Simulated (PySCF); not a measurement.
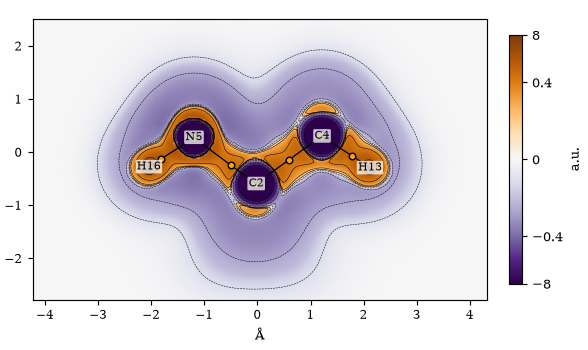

Figure. C4H11N, SMILES `CC(C)(C)N`. Negative Laplacian of the density (−∇²ρ) in the plane of C2, C4, N5, H13 and H16 (orange positive, purple negative, colour scale in a.u., logarithmic beyond ±0.04), with bond paths and bond critical points (dots).

Level of theory: B3LYP/6-31G* (PySCF), at a geometry from GFN2-xTB. No frequency check shows the geometry to be a minimum.

**At which bond critical points in this plane is charge locally concentrated, and at which depleted?**

Concentrated (∇²ρ < 0): N5–H16 (−1.60 a.u.); C4–H13 (−0.92 a.u.); C2–N5 (−0.79 a.u.); C2–C4 (−0.59 a.u.). At none is it depleted.

**Where along N5–H16 does the critical point lie?**

0.75 Å from N5 and 0.27 Å from H16.

Cost: the PySCF run behind this (16 atoms in its input) took 4.9 s (wall time) on one thread of AMD EPYC 9R45 (Zen 5). The host was shared with other jobs, which can slow a run.
